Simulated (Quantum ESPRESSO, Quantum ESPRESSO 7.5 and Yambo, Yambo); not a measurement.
**Quasiparticle gap of HfS2 (1T monolayer) in Yambo**

How does a plane-wave GW calculation on HfS2 (1T monolayer) run from the first input to the gap?

Calculated with Quantum ESPRESSO 7.5 and Yambo 5.3.0; PBE and many-body steps on it, plane waves.

## (1) The structure

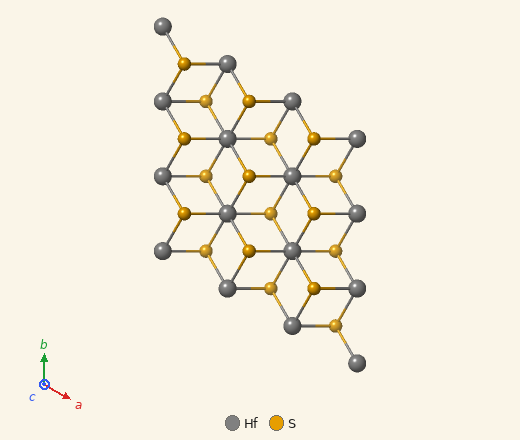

The cell as given, from above (hafnium grey, sulfur orange). 3×3×1 cells are drawn. Some periodic images of atoms are drawn too.

The cell holds 3 atoms: 1 Hf and 2 S. Its edges and angles: a = 3.650 Å, b = 3.650 Å, c = 16.000 Å, α = 90.0°, β = 90.0°, γ = 120.0°. Vacuum lies along c.

The structure was relaxed with PBE. The runs that relaxed it are not among those shown. Spin-orbit coupling is left out unless a step names it.

## (2) Ground state

This step: Quantum ESPRESSO 7.5; DFT, PBE, plane waves, norm-conserving pseudopotentials.

The ground-state density comes first.

The input, pw.in:

```
&control
  calculation = 'scf'
  prefix = 'x'
  outdir = 'o'
  pseudo_dir = 'pseudo'
/
&system
  ibrav = 0
  nat = 3
  ntyp = 2
  ecutwfc = 50.0
  nbnd = 17
  force_symmorphic = .true.
/
&electrons
  conv_thr = 1e-10
  electron_maxstep = 80
  mixing_beta = 0.5
/
ATOMIC_SPECIES
  Hf 178.49 Hf.upf
  S 32.06 S.upf
CELL_PARAMETERS angstrom
  3.6503445249 -0.0000000002 0.0000000000
  -1.8251722622 3.1612910912 0.0000000000
  0.0000000000 0.0000000000 16.0000000000
ATOMIC_POSITIONS crystal
  Hf 0.0000000000 0.0000000000 0.5000000000
  S 0.3333333333 0.6666666667 0.5903232012
  S 0.6666666667 0.3333333333 0.4096767988
K_POINTS automatic
  9 9 1 0 0 0
```

Run with:

```bash
$ OMP_NUM_THREADS=1 mpirun -n 8 pw.x -nk 8 -in pw.in > pw.out
```

Log:

```text
Program PWSCF v.7.5 starts

     This program is part of the open-source Quantum ESPRESSO suite
     for quantum simulation of materials; please cite
         "P. Giannozzi et al., J. Phys.:Condens. Matter 21 395502 (2009);
         "P. Giannozzi et al., J. Phys.:Condens. Matter 29 465901 (2017);
         "P. Giannozzi et al., J. Chem. Phys. 152 154105 (2020);
     in publications or presentations arising from this work. More details at
     Message from routine setup:
     using ibrav=0 with symmetry is DISCOURAGED, use correct ibrav instead

     G-vector sticks info

     bravais-lattice index     =            0
     lattice parameter (alat)  =       6.8982  a.u.
     unit-cell volume          =    1245.9911 (a.u.)^3
     number of atoms/cell      =            3
     number of atomic types    =            2
     number of electrons       =        24.00
     number of Kohn-Sham states=           17
     kinetic-energy cutoff     =      50.0000  Ry
     charge density cutoff     =     200.0000  Ry
     scf convergence threshold =      1.0E-10
     mixing beta               =       0.5000
     number of iterations used =            8  plain     mixing
     Exchange-correlation= PBE
                           (   1   4   3   4   0   0   0)

     celldm(1)=   6.898151  celldm(2)=   0.000000  celldm(3)=   0.000000
     celldm(4)=   0.000000  celldm(5)=   0.000000  celldm(6)=   0.000000

     crystal axes: (cart. coord. in units of alat)
               a(1) = (   1.000000  -0.000000   0.000000 )
               a(2) = (  -0.500000   0.866025   0.000000 )
               a(3) = (   0.000000   0.000000   4.383148 )

     reciprocal axes: (cart. coord. in units 2 pi/alat)
               b(1) = (  1.000000  0.577350 -0.000000 )
               b(2) = (  0.000000  1.154701 -0.000000 )
               b(3) = ( -0.000000 -0.000000  0.228147 )
     Pseudo is Norm-conserving + core correction, Zval = 12.0
     Generated using ONCVPSP code by D. R. Hamann
     Using radial grid of 1656 points,  8 beta functions with:
     Pseudo is Norm-conserving + core correction, Zval =  6.0
     Generated using ONCVPSP code by D. R. Hamann
     Using radial grid of 1146 points,  6 beta functions with:
     Hf               12.00   178.49000     Hf( 1.00)
     S                 6.00    32.06000     S ( 1.00)

     12 Sym. Ops., with inversion, found

   Cartesian axes

     site n.     atom                  positions (alat units)
         1        Hf     tau(   1) = (   0.0000000   0.0000000   2.1915740  )
         2        S      tau(   2) = (  -0.0000000   0.5773503   2.5874739  )
         3        S      tau(   3) = (   0.5000000   0.2886751   1.7956740  )

     number of k points=    12
                       cart. coord. in units 2pi/alat
        k(    1) = (   0.0000000   0.0000000   0.0000000), wk =   0.0246914
        k(    2) = (   0.0000000   0.1283001   0.0000000), wk =   0.1481481
        k(    3) = (   0.0000000   0.2566001   0.0000000), wk =   0.1481481
        k(    4) = (   0.0000000   0.3849002   0.0000000), wk =   0.1481481
        k(    5) = (   0.0000000   0.5132002   0.0000000), wk =   0.1481481
        k(    6) = (   0.1111111   0.1924501   0.0000000), wk =   0.1481481
        k(    7) = (   0.1111111   0.3207501   0.0000000), wk =   0.2962963
        k(    8) = (   0.1111111   0.4490502   0.0000000), wk =   0.2962963
        k(    9) = (   0.1111111   0.5773503   0.0000000), wk =   0.1481481
        k(   10) = (   0.2222222   0.3849002   0.0000000), wk =   0.1481481
        k(   11) = (   0.2222222   0.5132002   0.0000000), wk =   0.2962963
        k(   12) = (   0.3333333   0.5773503   0.0000000), wk =   0.0493827

     Dense  grid:    59441 G-vectors     FFT dimensions: (  32,  32, 144)

     Initial potential from superposition of free atoms

     starting charge      23.9981, renormalised to      24.0000
     Starting wfcs are   18 randomized atomic wfcs

     per-process dynamical memory:    47.2 Mb

     Self-consistent Calculation

     iteration #  1     ecut=    50.00 Ry     beta= 0.50

     Threshold (ethr) on eigenvalues was too large:
     Diagonalizing with lowered threshold

     total energy              =    -157.25766059 Ry
     estimated scf accuracy    <       0.22850097 Ry

     iteration #  2     ecut=    50.00 Ry     beta= 0.50

     total energy              =    -157.29606392 Ry
     estimated scf accuracy    <       0.09991107 Ry

     iteration #  3     ecut=    50.00 Ry     beta= 0.50

     total energy              =    -157.32026443 Ry
     estimated scf accuracy    <       0.01079420 Ry

     iteration #  4     ecut=    50.00 Ry     beta= 0.50

     total energy              =    -157.32143963 Ry
     estimated scf accuracy    <       0.00099329 Ry

     iteration #  5     ecut=    50.00 Ry     beta= 0.50

     total energy              =    -157.32157100 Ry
     estimated scf accuracy    <       0.00019048 Ry

     iteration #  6     ecut=    50.00 Ry     beta= 0.50

     total energy              =    -157.32162213 Ry
     estimated scf accuracy    <       0.00001311 Ry

     iteration #  7     ecut=    50.00 Ry     beta= 0.50

     total energy              =    -157.32162324 Ry
     estimated scf accuracy    <       0.00000155 Ry

     iteration #  8     ecut=    50.00 Ry     beta= 0.50

     total energy              =    -157.32162386 Ry
     estimated scf accuracy    <       0.00000036 Ry

     iteration #  9     ecut=    50.00 Ry     beta= 0.50

     total energy              =    -157.32162391 Ry
     estimated scf accuracy    <       0.00000002 Ry

     iteration # 10     ecut=    50.00 Ry     beta= 0.50

     total energy              =    -157.32162392 Ry
     estimated scf accuracy    <          3.4E-10 Ry

     iteration # 11     ecut=    50.00 Ry     beta= 0.50

     End of self-consistent calculation

          k = 0.0000 0.0000 0.0000 (  7443 PWs)   bands (ev):

   -63.4950 -32.1226 -32.0193 -32.0193 -14.2536 -12.8699  -5.4745  -4.0818
    -4.0818  -2.3247  -1.4964  -1.4964   0.6049   0.6049   1.3509   3.8241
     4.2306

          k = 0.0000 0.1283 0.0000 (  7459 PWs)   bands (ev):

   -63.4944 -32.1186 -32.0407 -32.0241 -14.1160 -12.8807  -5.3240  -4.3496
    -4.0105  -2.3033  -2.0692  -1.8089   0.6044   1.0069   1.6182   3.6097
     4.1617

          k = 0.0000 0.2566 0.0000 (  7429 PWs)   bands (ev):

   -63.4926 -32.1086 -32.0940 -32.0363 -13.7510 -12.9036  -5.0185  -4.6763
    -3.8654  -3.5872  -2.2836  -1.9319   0.3143   1.7017   2.1049   3.4406
     4.1733

          k = 0.0000 0.3849 0.0000 (  7430 PWs)   bands (ev):

     [... further k-points ...]

     highest occupied, lowest unoccupied level (ev):    -1.4964   -0.1440

!    total energy              =    -157.32162392 Ry
     estimated scf accuracy    <          7.1E-11 Ry

     The total energy is the sum of the following terms:
     one-electron contribution =    -523.89835879 Ry
     hartree contribution      =     261.79702779 Ry
     xc contribution           =     -41.21400661 Ry
     ewald contribution        =     145.99371370 Ry

     convergence has been achieved in  11 iterations

     XML data file, charge density, pseudopotentials, collected wavefunctions

=------------------------------------------------------------------------------=
   JOB DONE.
=------------------------------------------------------------------------------=
```

It took 6.1 s on 8 MPI ranks of Arm Neoverse V1, shared host; peak memory 0.75 GiB; 48 s of CPU time.

Numbers from this step:

| Property | Result |
| --- | --- |
| total energy | -2140.4697 eV |
| gap | 1.352 eV |
| k of the valence top | 0, 0, 0 |
| k of the conduction bottom | 0, 0.4444, 0 |
| least direct gap | 2.101 eV |

The gap is indirect, with the least direct gap 0.75 eV higher.

## (3) Bands along the symmetry lines

The cheap functional maps the bands first; the places of the edges decide which points the dearer methods must see.

The input, pw.in:

```
&control
  calculation = 'bands'
  prefix = 'x'
  outdir = 'o'
  pseudo_dir = 'pseudo'
/
&system
  ibrav = 0
  nat = 3
  ntyp = 2
  ecutwfc = 50.0
  nbnd = 18
  force_symmorphic = .true.
/
&electrons
  conv_thr = 1e-9
  electron_maxstep = 80
  diago_full_acc = .true.
  diago_thr_init = 5e-6
/
ATOMIC_SPECIES
  Hf 178.49 Hf.upf
  S 32.06 S.upf
CELL_PARAMETERS angstrom
  3.6503445249 -0.0000000002 0.0000000000
  -1.8251722622 3.1612910912 0.0000000000
  0.0000000000 0.0000000000 16.0000000000
ATOMIC_POSITIONS crystal
  Hf 0.0000000000 0.0000000000 0.5000000000
  S 0.3333333333 0.6666666667 0.5903232012
  S 0.6666666667 0.3333333333 0.4096767988
K_POINTS crystal
  25
  0.00000000 0.00000000 0.00000000 1
  0.06250000 0.00000000 0.00000000 1
  0.12500000 0.00000000 0.00000000 1
  0.18750000 0.00000000 0.00000000 1
  0.25000000 0.00000000 0.00000000 1
  0.31250000 0.00000000 0.00000000 1
  0.37500000 0.00000000 0.00000000 1
  0.43750000 0.00000000 0.00000000 1
  0.50000000 0.00000000 0.00000000 1
  0.47916667 0.04166667 0.00000000 1
  0.45833333 0.08333333 0.00000000 1
  0.43750000 0.12500000 0.00000000 1
  0.41666666 0.16666666 0.00000000 1
  0.39583333 0.20833333 0.00000000 1
  0.37500000 0.25000000 0.00000000 1
  0.35416666 0.29166666 0.00000000 1
  0.33333333 0.33333333 0.00000000 1
  0.29166666 0.29166666 0.00000000 1
  0.25000000 0.25000000 0.00000000 1
  0.20833333 0.20833333 0.00000000 1
  0.16666666 0.16666666 0.00000000 1
  0.12500000 0.12500000 0.00000000 1
  0.08333333 0.08333333 0.00000000 1
  0.04166667 0.04166667 0.00000000 1
  0.00000000 0.00000000 0.00000000 1
```

Log:

```text
[banner, memory and clock lines left out]
Program PWSCF v.7.5 starts

     Atomic positions and unit cell read from directory:
     o/x.save/

     Message from routine setup:
     using ibrav=0 with symmetry is DISCOURAGED, use correct ibrav instead

     G-vector sticks info

     bravais-lattice index     =            0
     lattice parameter (alat)  =       6.8982  a.u.
     unit-cell volume          =    1245.9911 (a.u.)^3
     number of atoms/cell      =            3
     number of atomic types    =            2
     number of electrons       =        24.00
     number of Kohn-Sham states=           18
     kinetic-energy cutoff     =      50.0000  Ry
     charge density cutoff     =     200.0000  Ry
     Exchange-correlation= PBE
                           (   1   4   3   4   0   0   0)

     celldm(1)=   6.898151  celldm(2)=   0.000000  celldm(3)=   0.000000
     celldm(4)=   0.000000  celldm(5)=   0.000000  celldm(6)=   0.000000

     crystal axes: (cart. coord. in units of alat)
               a(1) = (   1.000000  -0.000000   0.000000 )
               a(2) = (  -0.500000   0.866025   0.000000 )
               a(3) = (   0.000000   0.000000   4.383148 )

     reciprocal axes: (cart. coord. in units 2 pi/alat)
               b(1) = (  1.000000  0.577350 -0.000000 )
               b(2) = (  0.000000  1.154701 -0.000000 )
               b(3) = ( -0.000000 -0.000000  0.228147 )
     Pseudo is Norm-conserving + core correction, Zval = 12.0
     Generated using ONCVPSP code by D. R. Hamann
     Using radial grid of 1656 points,  8 beta functions with:
     Pseudo is Norm-conserving + core correction, Zval =  6.0
     Generated using ONCVPSP code by D. R. Hamann
     Using radial grid of 1146 points,  6 beta functions with:
     Hf               12.00   178.49000     Hf( 1.00)
     S                 6.00    32.06000     S ( 1.00)

     12 Sym. Ops., with inversion, found

   Cartesian axes

     site n.     atom                  positions (alat units)
         1        Hf     tau(   1) = (   0.0000000   0.0000000   2.1915740  )
         2        S      tau(   2) = (  -0.0000000   0.5773503   2.5874739  )
         3        S      tau(   3) = (   0.5000000   0.2886751   1.7956740  )

     number of k points=    25
                       cart. coord. in units 2pi/alat
        k(    1) = (   0.0000000   0.0000000   0.0000000), wk =   0.0800000
        k(    2) = (   0.0625000   0.0360844   0.0000000), wk =   0.0800000
        k(    3) = (   0.1250000   0.0721688   0.0000000), wk =   0.0800000
[...]
[... 13 further rows ...]
        k(   24) = (   0.0416667   0.0721688   0.0000000), wk =   0.0800000
        k(   25) = (   0.0000000   0.0000000   0.0000000), wk =   0.0800000

     Dense  grid:    59441 G-vectors     FFT dimensions: (  32,  32, 144)

     The potential is recalculated from file :
     o/x.save/charge-density

     Starting wfcs are   18 randomized atomic wfcs

     Band Structure Calculation

     End of band structure calculation

          k = 0.0000 0.0000 0.0000 (  7443 PWs)   bands (ev):

   -63.4951 -32.1226 -32.0193 -32.0193 -14.2536 -12.8699  -5.4745  -4.0817
    -4.0817  -2.3247  -1.4963  -1.4963   0.6049   0.6049   1.3509   3.8241
     4.2306   4.2306

          k = 0.0625 0.0361 0.0000 (  7455 PWs)   bands (ev):

   -63.4949 -32.1213 -32.0263 -32.0209 -14.2092 -12.8734  -5.4255  -4.1828
[...]
3.9776   4.2028

          k = 0.1250 0.0722 0.0000 (  7459 PWs)   bands (ev):

[...]
4.1516   4.3193

[...]
k = 0.0417 0.0722 0.0000 (  7459 PWs)   bands (ev):

[...]
3.9812   4.2029

          k = 0.0000 0.0000 0.0000 (  7443 PWs)   bands (ev):

   -63.4951 -32.1226 -32.0193 -32.0193 -14.2536 -12.8699  -5.4745  -4.0817
    -4.0817  -2.3247  -1.4963  -1.4963   0.6049   0.6049   1.3509   3.8241
     4.2306   4.2306

     XML data file, pseudopotentials, collected wavefunctions
```

Elapsed: 4 s, on 8 MPI ranks; peak memory 0.69 GiB.

This step gave:

| Item | Value |
| --- | --- |
| gap | 1.333 eV |
| k of the valence top | 0, 0, 0 |
| k of the conduction bottom | 0.5, 0, 0 |
| least direct gap | 2.101 eV |

The gap is 1.333 eV, −0.019 eV from the run before at this level.

Electronic bands along the path, in eV, zero at the top of the highest filled band:

```csv
point,band 9,band 10,band 11,band 12,band 13,band 14,band 15,band 16
Γ,-2.59,-0.83,0.00,0.00,2.10,2.10,2.85,5.32
M,-2.36,-2.21,-1.24,-1.04,1.33,4.12,4.16,6.24
K,-3.35,-1.80,-1.80,-1.73,2.81,3.65,3.65,5.93
Γ,-2.59,-0.83,0.00,0.00,2.10,2.10,2.85,5.32
```

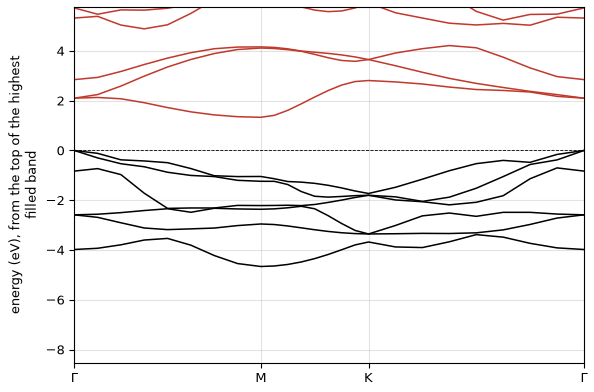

Electronic bands along the path; lines of filled and empty bands in two colours.

## (4) Empty states on the mesh, 6×6×1 mesh, 369 bands

The sums over transitions need many empty states on a uniform mesh; this step solves for them.

The input, pw.in:

```
&control
  calculation = 'nscf'
  prefix = 'x'
  outdir = 'o'
  pseudo_dir = 'pseudo'
/
&system
  ibrav = 0
  nat = 3
  ntyp = 2
  ecutwfc = 50.0
  nbnd = 369
  force_symmorphic = .true.
/
&electrons
  conv_thr = 1e-9
  electron_maxstep = 80
  diago_full_acc = .true.
  diago_thr_init = 5e-6
/
ATOMIC_SPECIES
  Hf 178.49 Hf.upf
  S 32.06 S.upf
CELL_PARAMETERS angstrom
  3.6503445249 -0.0000000002 0.0000000000
  -1.8251722622 3.1612910912 0.0000000000
  0.0000000000 0.0000000000 16.0000000000
ATOMIC_POSITIONS crystal
  Hf 0.0000000000 0.0000000000 0.5000000000
  S 0.3333333333 0.6666666667 0.5903232012
  S 0.6666666667 0.3333333333 0.4096767988
K_POINTS automatic
  6 6 1 0 0 0
```

Run with:

```bash
$ OMP_NUM_THREADS=1 mpirun -n 8 pw.x -nk 4 -in pw.in > pw.out
```

Log:

```text
[banner, memory and clock lines left out]
Program PWSCF v.7.5 starts

     Atomic positions and unit cell read from directory:
     o/x.save/

     Message from routine setup:
     using ibrav=0 with symmetry is DISCOURAGED, use correct ibrav instead

     bravais-lattice index     =            0
     lattice parameter (alat)  =       6.8982  a.u.
     unit-cell volume          =    1245.9911 (a.u.)^3
     number of atoms/cell      =            3
     number of atomic types    =            2
     number of electrons       =        24.00
     number of Kohn-Sham states=          369
     kinetic-energy cutoff     =      50.0000  Ry
     charge density cutoff     =     200.0000  Ry
     Exchange-correlation= PBE
                           (   1   4   3   4   0   0   0)

     celldm(1)=   6.898151  celldm(2)=   0.000000  celldm(3)=   0.000000
     celldm(4)=   0.000000  celldm(5)=   0.000000  celldm(6)=   0.000000

     crystal axes: (cart. coord. in units of alat)
               a(1) = (   1.000000  -0.000000   0.000000 )
               a(2) = (  -0.500000   0.866025   0.000000 )
               a(3) = (   0.000000   0.000000   4.383148 )

     reciprocal axes: (cart. coord. in units 2 pi/alat)
               b(1) = (  1.000000  0.577350 -0.000000 )
               b(2) = (  0.000000  1.154701 -0.000000 )
               b(3) = ( -0.000000 -0.000000  0.228147 )
     Pseudo is Norm-conserving + core correction, Zval = 12.0
     Generated using ONCVPSP code by D. R. Hamann
     Using radial grid of 1656 points,  8 beta functions with:
     Pseudo is Norm-conserving + core correction, Zval =  6.0
     Generated using ONCVPSP code by D. R. Hamann
     Using radial grid of 1146 points,  6 beta functions with:
     Hf               12.00   178.49000     Hf( 1.00)
     S                 6.00    32.06000     S ( 1.00)

     12 Sym. Ops., with inversion, found

   Cartesian axes

     site n.     atom                  positions (alat units)
         1        Hf     tau(   1) = (   0.0000000   0.0000000   2.1915740  )
         2        S      tau(   2) = (  -0.0000000   0.5773503   2.5874739  )
         3        S      tau(   3) = (   0.5000000   0.2886751   1.7956740  )

     number of k points=     7
                       cart. coord. in units 2pi/alat
        k(    1) = (   0.0000000   0.0000000   0.0000000), wk =   0.0555556
        k(    2) = (   0.0000000   0.1924501   0.0000000), wk =   0.3333333
        k(    3) = (   0.0000000   0.3849002   0.0000000), wk =   0.3333333
        k(    4) = (  -0.0000000  -0.5773503   0.0000000), wk =   0.1666667
        k(    5) = (   0.1666667   0.2886751   0.0000000), wk =   0.3333333
        k(    6) = (   0.1666667   0.4811252   0.0000000), wk =   0.6666667
        k(    7) = (   0.3333333   0.5773503   0.0000000), wk =   0.1111111

     Dense  grid:    59441 G-vectors     FFT dimensions: (  32,  32, 144)

     The potential is recalculated from file :
     o/x.save/charge-density

     Starting wfcs are   18 randomized atomic wfcs +  351 random wfcs

     Band Structure Calculation

     End of band structure calculation

          k = 0.0000 0.0000 0.0000 (  7443 PWs)   bands (ev):

   -63.4951 -32.1226 -32.0193 -32.0193 -14.2536 -12.8699  -5.4745  -4.0817
    -4.0817  -2.3247  -1.4963  -1.4963   0.6049   0.6049   1.3509   3.8241
     4.2306   4.2306   4.5643   4.8095   5.1686   6.8244   7.5809   8.2380
[...]
[... 35 further rows ...]
[...]
88.4011

          k = 0.0000 0.1925 0.0000 (  7435 PWs)   bands (ev):

[...]
[... 35 further rows ...]
[...]
88.8704

          k = 0.0000 0.3849 0.0000 (  7430 PWs)   bands (ev):

[...]
26.8067  27.5049  27.5759  27.7129  27.9133  28.4380  28.8739  29.1191
     [... 35 further rows ...]
    87.4840  87.6784  87.7022  87.7081  87.9098  88.0235  88.0359  88.3192
    88.4058

          k =-0.0000-0.5774 0.0000 (  7426 PWs)   bands (ev):

     [... further k-points ...]

     highest occupied, lowest unoccupied level (ev):    -1.4963   -0.1634

     XML data file, pseudopotentials, collected wavefunctions
```

Elapsed: 49 s, on 8 MPI ranks; peak memory 1.5 GiB.

This step gave:

```
gap                                                           : 1.333 eV
k of the valence top                                          : 0, 0, 0
k of the conduction bottom                                    : 0, -0.5, 0
least direct gap                                              : 2.101 eV
k points computed                                             : 7
lowest point of the top converged band, above the valence top : 88.6349 eV
```

On this mesh the gap is 1.333 eV.

(Continued in part 2 of 2.)

[Paths, hosts, dates, memory and timing lines, banners, echoed tables and standing remarks are left out of the program output.]

[Logs are printed without paths, hosts, clocks, repeated set-up lines and the standing remarks that a program may print on its own settings, such as how far it seeks lower states.]

[Runs of the session that timed out or met a known fault of the program may be left out.]

[Hosts, paths, dates, database ids (printed as entryN), source tags and the programs' standing remarks are cut or masked in the printed files.]
